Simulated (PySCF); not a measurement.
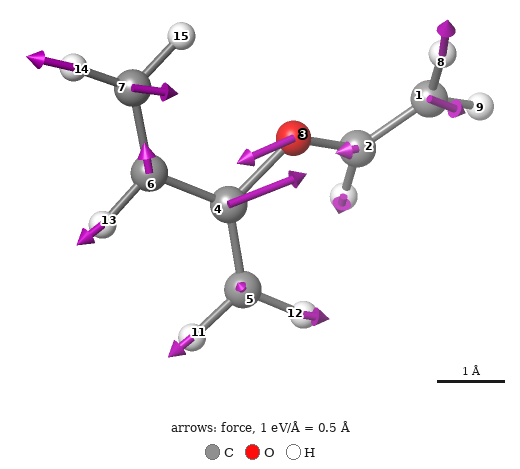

Starting geometry of C6H8O with the computed forces as purple arrows. The picture is a ball-and-stick view, seen at a tilt.

The start comes from GFN2-xTB. Its atoms were then displaced at random by about 0.01 Å.

These are results of PBE0-D3(BJ)/def2-SVP geometry optimisation, gas phase in PySCF, not measurements. 

Question: What follows when this structure is relaxed?

Answer: It isn't relaxed: the largest force vector, on a C atom, is 2.68 eV/Å. The final displacements have little in common with the starting forces (cosine between the two patterns 0.18). The energy falls by 20.5 kJ/mol in 9 geometry steps. An H atom moves most after the best rigid fit: 0.23 Å. Largest moves by element: H 0.23 Å, C 0.11 Å, O 0.10 Å. Among the contacts that change: C–O 1.410 → 1.360 Å, C–H 1.052 → 1.092 Å, C–C 1.427 → 1.461 Å, C–H 1.075 → 1.097 Å. Among the angles between lasting bonds that change: O–C–C 121.6° → 123.9°, C–C–H 124.8° → 122.6°.

The PBE0-D3(BJ)/def2-SVP geometry optimisation behind this (15 atoms in its input) took 70 s of wall time on one thread of Intel Xeon Platinum 8488C, with a peak memory of 0.54 GiB. The host was shared with other jobs.
